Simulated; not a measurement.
# NbB2/SiC/Mg: conductance against the thickness of the layer, part 6 of 6

How fast does the current through NbB2/SiC/Mg fall with each added layer? The lower electrode is NbB2 AlB2(0001), the upper one Mg hcp(0001); the barrier is SiC wurtzite(0001) (whole bilayers). In the first transport cell, after relaxation, the nearest pair of electrode and barrier is Nb–C at 2.17 Å, along the normal, at the lower face and Mg–Si at 2.92 Å, at a slant, at the upper one. All share a net of side 3.09 Å, which strains the lower electrode by -0.6 %, the upper one by -3.1 % and the barrier by +0.0 %, against typed lattice constants near PBE's. The first steps treat the bulk electrodes alone.

PBE DFT, plane waves, PAW files (the session's first sound run).

So far, transmission at the Fermi level (a spin, zone mean): step 5 (T(E) of the junction) 0.00880; step 6 (conductance on a fine mesh, atomic planes in the barrier 4, gap between the …) 0.141; step 7 (conductance, 41 atoms) 0.0136; step 11 (a repeat with changed settings, 41 atoms) 0.0401. Also channels of the lower lead: step 5 1.41; step 7 1.34; step 11 1.41.

**12. A repeat with changed settings, 37 atoms**

This step: PBE DFT, plane waves, PAW files; ballistic transmission by layer matching between semi-infinite leads; changed: output.transmission.e_range = [-3, 3], output.transmission.de = 0.05, output.transmission.temperature = 900.0.

System of this step: NbB2/SiC/Mg. The cell holds 37 atoms: 8 Nb, 14 B, 2 C, 2 Si and 11 Mg. Its edges and angles: a = 3.090 Å, b = 3.090 Å, c = 71.187 Å, α = 90.0°, β = 90.0°, γ = 120.0°. Regions: left electrode, 22 atoms (8 Nb and 14 B); barrier, 4 atoms (2 C and 2 Si); right electrode, 11 atoms (11 Mg). Vacuum lies along c.

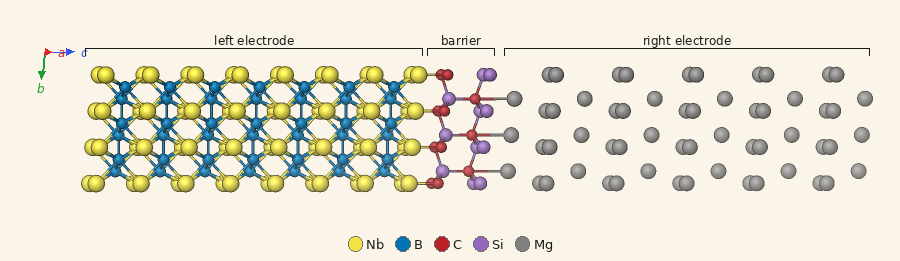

The cell of this step (niobium yellow, boron blue, carbon red, silicon purple, magnesium grey). Bonds to atoms that aren't drawn are left out. 1×3×1 cells are drawn. Some periodic images of atoms are drawn too.

This run repeats an earlier one, its twin (the conductance run, 4 atomic planes between the electrodes), with three settings changed (output.transmission.e_range, output.transmission.de, output.transmission.temperature; files written aside). It is meant to test what the energy window and step decide and how the leads' temperature enters. Where the input is shown as a difference, that is against the step before, not the twin.

input.yaml

```yaml
crystal:
  lattice:
    - [3.09, 0.0, 0.0]
    - [-1.545, 2.6760184977, 0.0]
    - [0.0, 0.0, 71.1872798447]
  atoms:
    - { symbol: Nb, position: [0.0, 0.0, 0.0983321742] }
    - { symbol: B, position: [0.33333333, 0.66666667, 0.1218481957] }
    - { symbol: B, position: [0.66666667, 0.33333333, 0.1218481957] }
    - { symbol: Nb, position: [0.0, 0.0, 0.1453642172] }
    - { symbol: B, position: [0.33333333, 0.66666667, 0.1688802387] }
    - { symbol: B, position: [0.66666667, 0.33333333, 0.1688802387] }
    - { symbol: Nb, position: [0.0, 0.0, 0.1923962603] }
    - { symbol: B, position: [0.33333333, 0.66666667, 0.2159122818] }
    - { symbol: B, position: [0.66666667, 0.33333333, 0.2159122818] }
    - { symbol: Nb, position: [0.0, 0.0, 0.2394283033] }
    - { symbol: B, position: [0.33333333, 0.66666667, 0.2629443248] }
    - { symbol: B, position: [0.66666667, 0.33333333, 0.2629443248] }
    - { symbol: Nb, position: [0.0, 0.0, 0.2864603463] }
    - { symbol: B, position: [0.33333333, 0.66666667, 0.3099763679] }
    - { symbol: B, position: [0.66666667, 0.33333333, 0.3099763679] }
    - { symbol: Nb, position: [0.0, 0.0, 0.3334923894] }
    - { symbol: B, position: [0.33333333, 0.66666667, 0.3570084109] }
    - { symbol: B, position: [0.66666667, 0.33333333, 0.3570084109] }
    - { symbol: Nb, position: [0.0, 0.0, 0.3805244324] }
    - { symbol: B, position: [0.33333333, 0.66666667, 0.4040404539] }
    - { symbol: B, position: [0.66666667, 0.33333333, 0.4040404539] }
    - { symbol: Nb, position: [0.0, 0.0, 0.4265876472] }
    - { symbol: C, position: [0.0, 0.0, 0.4570728936] }
    - { symbol: Si, position: [0.33333333, 0.66666667, 0.4651904117] }
    - { symbol: C, position: [0.33333333, 0.66666667, 0.4925132437] }
    - { symbol: Si, position: [0.0, 0.0, 0.5013980596] }
    - { symbol: Mg, position: [0.33333333, 0.66666667, 0.5338322513] }
    - { symbol: Mg, position: [0.0, 0.0, 0.5707646302] }
    - { symbol: Mg, position: [0.33333333, 0.66666667, 0.6075316519] }
    - { symbol: Mg, position: [0.0, 0.0, 0.6442986736] }
    - { symbol: Mg, position: [0.33333333, 0.66666667, 0.6810656954] }
    - { symbol: Mg, position: [0.0, 0.0, 0.7178327171] }
    - { symbol: Mg, position: [0.33333333, 0.66666667, 0.7545997389] }
    - { symbol: Mg, position: [0.0, 0.0, 0.7913667606] }
    - { symbol: Mg, position: [0.33333333, 0.66666667, 0.8281337824] }
    - { symbol: Mg, position: [0.0, 0.0, 0.8649008041] }
    - { symbol: Mg, position: [0.33333333, 0.66666667, 0.9016678258] }
kpoints:
  mp_grid: { grid: [12, 12, 1] }
scf:
  occupations: { method: fermi_dirac, width: 0.1 }
  max_iter: 150
hamiltonian:
  xc: pbe
output:
  transmission:
    kmesh: [30, 30]
    e_range: [-3, 3]
    de: 0.05
    leads: [[9, 12], [31, 33]]
    temperature: 900.0
```

Started as:

```bash
$ dft run input.yaml --threads 4 --pin off --max-ram 10240MiB --backend cpu --events-out ev --progress --plain --runs-dir out
```

Numbers of over 12 decimals in the logs are rounded to 6 here.

The program printed:

```text
[...]
Crystal: 37 atoms, lattice volume = 588.640 Å³
Basis set: ecut = 420 eV, 11445 PW (Γ)
Bands: 173, of which v1, the nominal top of the filled ones, is band 136 counted from 1 (135 counted from 0)
Symmetry: 6 space group operations
[...]
k-points: 19 of 144 (time reversal used)
[...]
SCF iter   1: F=—  HF=-61550.704337 eV  |F-HF|=—  |Δ(HF+E_count)|=         —  Δρ=1.16e-2  dr2=3.44e2  ethr=1.77e-3  ⟨swp⟩=15.9  Hψ=22398  notcnv=0  defer=42
[...]
SCF iter   9: F=-61549.986577 eV  HF=-61549.986577 eV  |F-HF|=1.47e-8  |Δ(HF+E_count)|=   1.35e-8  Δρ=7.08e-7  dr2=2.05e-8  ethr=3.68e-11  ⟨swp⟩=18.0  Hψ=13438  notcnv=0
SCF 1 converged in 9 iterations: F = -61549.986577 eV  dr2 = 2.05e-8
[...]
transmission: 572 of 5642 steps passed
transmission: 1130 of 5642 steps passed
[...]
transmission: 5642 of 5642 steps passed
SCF converged after 9 iterations
Free energy (F): -61549.986577 eV
[...]
Internal energy: -61549.501942 eV  (E = F + TS)
E sigma→0 (E₀):  -61549.744259 eV
Entropy (-TS):   -0.484635 eV (-13.098 meV/atom)
Fermi energy:    9.160676 eV
[...]
--- Band table (eV; the first three rows and the last of 19) ---
  k-point 0: bands = [... 132 lower, 8.2131, 8.2131, 8.2386, 8.2386, 8.3110, 8.5518, 8.7038, 8.7038, ... 33 higher]
  k-point 1: bands = [... 132 lower, 8.0829, 8.1608, 8.4201, 8.4430, 8.5006, 8.6669, 8.7646, 8.8518, ... 33 higher]
  k-point 2: bands = [... 132 lower, 8.1894, 8.5835, 8.6102, 8.7374, 8.8127, 8.9428, 9.0402, 9.0819, ... 33 higher]
  k-point 18: bands = [... 132 lower, 9.1265, 9.1401, 9.2327, 9.3460, 9.3954, 9.4028, 9.4118, 9.4499, ... 33 higher]
--- Transmission ---
  basis      : 73 plane waves across, 62 finite elements along
  points     : 91, standing for a mesh of 30 x 30
[...]
filled         : 5.0 meV under the level at which it is neutral
    channels       : 1.338889e0 a spin
[...]
slowest decay  : 0.0392 /Å at (0.3333, 0.3333)
[...]
filled         : 29.5 meV under the level at which it is neutral
    channels       : 8.411111e-1 a spin
[...]
slowest decay  : 0.0109 /Å at (0.3000, 0.0333)
  junction   : crystal 0 to crystal 1, 20.13 to 47.87 Å
    transmission   : 1.418038e-1 a spin
[...]
resistance     : 6.9817e-3 Ω µm² beyond half of each lead's own
```

Run time: 8.4 min. Hardware: 4 threads of Arm Neoverse V2, shared host; peak memory 3 GiB; 32 min of CPU time.

This step gave:

```
free energy                                         : -61549.9866 eV
Fermi energy                                        : 9.161 eV
transmission at the Fermi level (a spin, zone mean) : 0.1418
channels of the lower lead                          : 1.339
channels of the upper lead                          : 0.8411
potential step in the lower lead                    : 4.6 meV
ballistic conductance of the lower lead             : 1.27e15 S/m²
potential step in the upper lead                    : 13.4 meV
ballistic conductance of the upper lead             : 8.16e14 S/m²
junction conductance                                : 1.25e14 S/m²
error estimates by source, in the log's order       : 0, 0.2, 13.2, 9.7, 1.7 %
resistance-area product beyond the leads            : 0.006982 Ω um²
```

One spin. Transmission, zone mean against energy, zero at the Fermi level:

| energy (eV) | transmission, zone mean |
| --- | --- |
| -3.0000 | 0.0632 |
| -2.7500 | 0.0749 |
| -2.5000 | 0.101 |
| -2.2500 | 0.105 |
| -2.0000 | 0.0395 |
| -1.7500 | 0.0177 |
| -1.5000 | 0.0488 |
| -1.2500 | 0.0779 |
| -1.0000 | 0.0999 |
| -0.7500 | 0.118 |
| -0.5000 | 0.132 |
| -0.4000 | 0.162 |
| -0.2500 | 0.131 |
| 0.0000 | 0.142 |
| 0.2500 | 0.0967 |
| 0.5000 | 0.0758 |
| 0.7500 | 0.0884 |
| 1.0000 | 0.0923 |
| 1.2500 | 0.0865 |
| 1.5000 | 0.105 |
| 1.7500 | 0.0775 |
| 2.0000 | 0.0446 |
| 2.2500 | 0.0830 |
| 2.5000 | 0.134 |
| 2.7500 | 0.183 |
| 2.9000 | 0.248 |
| 3.0000 | 0.208 |

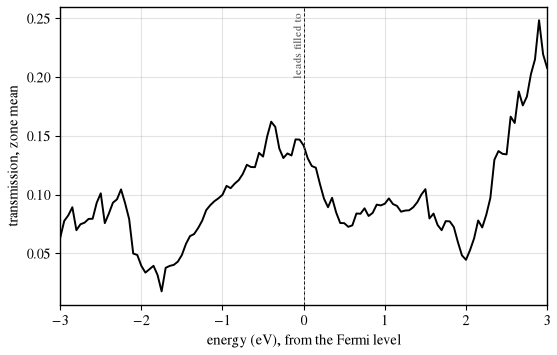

Transmission, zone mean, plotted against energy.

One spin. Table of open channels, zone mean by energy, zero at the Fermi level:

| energy (eV) | lower lead | upper lead |
| --- | --- | --- |
| -3.000 | 0.743 | 0.734 |
| -2.500 | 0.563 | 0.828 |
| -2.000 | 0.19 | 0.918 |
| -1.500 | 0.317 | 0.948 |
| -1.000 | 0.732 | 0.981 |
| -0.500 | 1.01 | 0.83 |
| 0.000 | 1.34 | 0.841 |
| 0.500 | 1.89 | 1.04 |
| 1.000 | 1.91 | 1.28 |
| 1.500 | 1.87 | 1.29 |
| 2.000 | 1.63 | 1.30 |
| 2.500 | 2.04 | 1.42 |
| 3.000 | 1.81 | 1.44 |

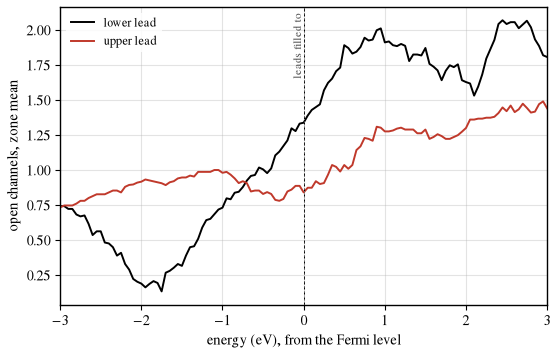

Open channels, zone mean, plotted against energy.

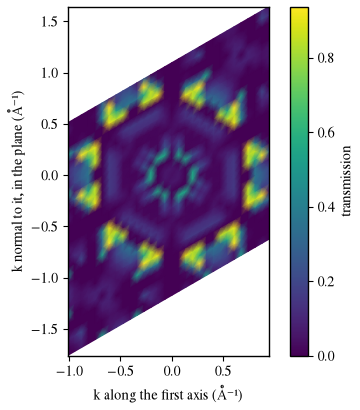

Transmission over k1 and k2. At 0.0000 eV from the Fermi level.

The conductance is 1.3e14 S/m² against 1.3e14 S/m² in the twin: a change of -4 %, at 2.6 times the CPU time.

**13. Summary of results**

- 1/G at 7.63 Å gap: 0.00766 Ω um²
- 1/G at 17.8 Å gap: 1.88 Ω um²
- decay constant β: 0.54 Å⁻¹

A fit of ln G against d gives β = 0.54 Å⁻¹, and step by step the slopes are 0.47 and 0.61 Å⁻¹. They differ by more than a fifth, so the fit is an average; how much of this is a real bend and how much error of the runs wasn't traced. At the Fermi level the layers of the barrier in the wide-window run (8 planes) hold from 0.012 to 0.19 states an eV and atom. The program's largest error estimate on these conductances is 36 %, from the mesh across the current, in the run that gave 5.3e11 S/m². No spin-orbit coupling, phonons, disorder or image charges enter; the interfaces are ordered, one cell wide and lattice-matched by strain. Semilocal gaps are too small, which can bring a band edge of the barrier nearer to the Fermi level than it is.

[Logs are printed without paths, hosts, clocks, repeated set-up lines and the standing remarks that a program may print on its own settings, such as how far it seeks lower states.]

[Hosts, paths, dates, database ids (printed as entryN), source tags and the programs' standing remarks are cut or masked in the printed files.]
